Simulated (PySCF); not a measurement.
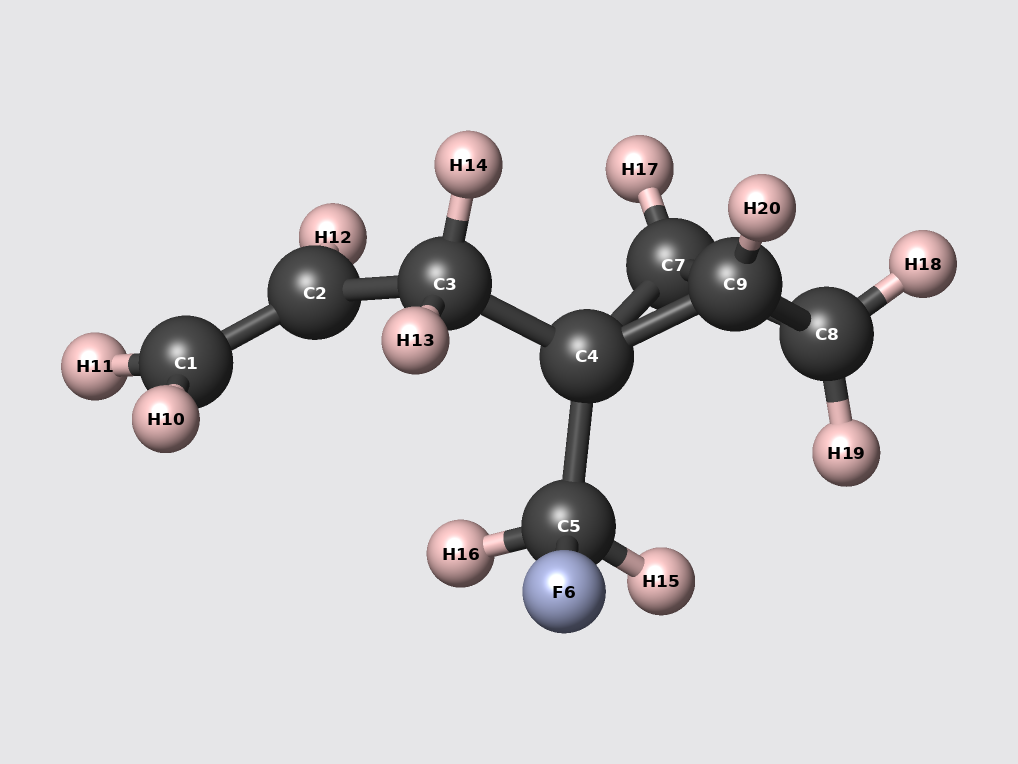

Every bond is drawn as one stick. The geometry was computed by an optimisation with GFN2-xTB. No frequency run is at hand to confirm it as a minimum. Computed with PBE0/pcSseg-1 (PySCF 2.14.0).

**Which bond between heavy atoms has the highest Mayer bond order?**

C1–C2, 1.98, at a length of 1.319 Å.

**Which bond between heavy atoms has the lowest Mayer bond order?**

C7–C9, 0.77, at 1.492 Å.

List the Mayer bond orders of C1–C2, C2–C3, C3–C4, C4–C5, C4–C7, C4–C9, C5–F6, C7–C8, C7–C9, C8–C9 (bonds between heavy atoms, one of each equivalent set).

| bond | Mayer order | length (Å) |
| --- | --- | --- |
| C1–C2 | 1.98 | 1.319 |
| C2–C3 | 1.04 | 1.498 |
| C3–C4 | 1.02 | 1.527 |
| C4–C5 | 1.00 | 1.516 |
| C4–C7 | 0.93 | 1.502 |
| C4–C9 | 0.95 | 1.502 |
| C5–F6 | 0.89 | 1.379 |
| C7–C8 | 0.98 | 1.496 |
| C7–C9 | 0.77 | 1.492 |
| C8–C9 | 0.99 | 1.494 |

The PBE0/pcSseg-1 NMR shielding run behind this (20 atoms in its input) needed 74 s (wall time) on one thread of Arm Neoverse N1, with a peak memory of 0.94 GiB. The host was shared with other jobs, which can slow a run.
